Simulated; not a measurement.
# C: what the fields show

C, 128 atoms, a = 19.69 Å, b = 19.69 Å, c = 16.00 Å, α = 90.00°, β = 90.00°, γ = 60.00°.

Computed with DFT PBE, scalar-relativistic, plane waves, PAW.

In a PAW calculation such maps are meaningful between the atoms, not at the nuclei.

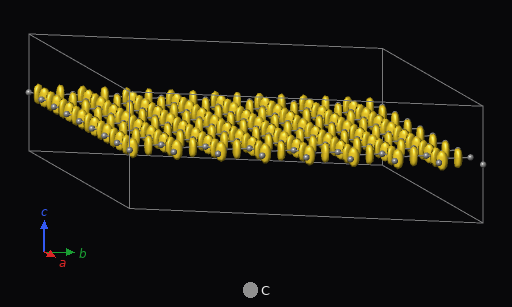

Figure 1. Isosurface of the electron localisation function at 0.85 (yellow), seen slightly off an axis. Core shells and regions of very low density are left out. Sticks mark near contacts.

### Identify the bonds, lone pairs and shells in this picture.

The surface consists of 192 regions between bonded C–C atoms, counted in one cell of 128 atoms. Counts are for one cell; the picture repeats the cell along the surface. Along the contacts the grid gives the following. C–C (1.42 Å): the ELF peaks at about 0.95 between the atoms.

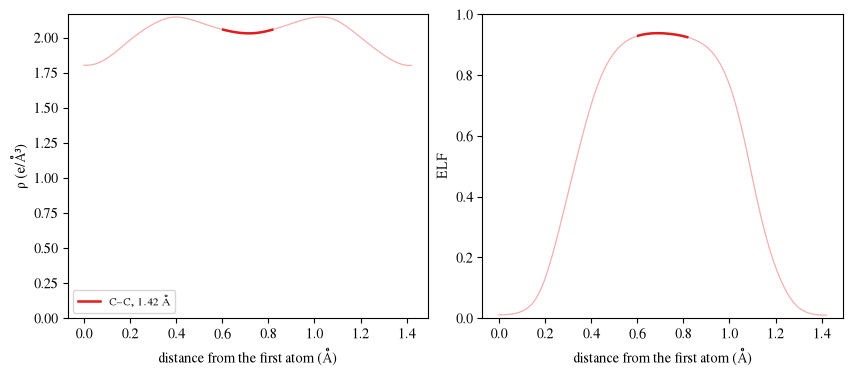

Figure 2. Valence electron density and ELF along straight lines between neighbouring atoms. Thin, pale parts lie inside the atomic spheres.

### What can be read from the curves?

C–C (1.42 Å): ρ is about 2 e/Å³ halfway; the ELF peaks at about 0.95 between the atoms.

### Does the calculation give a band gap?

It is metallic or semimetallic at this level of theory: no gap opens.

Timing: the PBE single point behind this (128 atoms in its input) took 3 min of wall time on 16 threads of Intel Xeon Platinum 8375C (Ice Lake), with a peak memory of 22 GiB. Command: `dft run input.yaml --threads 16 --pin off --max-ram 40960MiB --backend cpu --events-out ev --progress --plain --runs-dir out`. The host was shared with other jobs. The program was a development build.
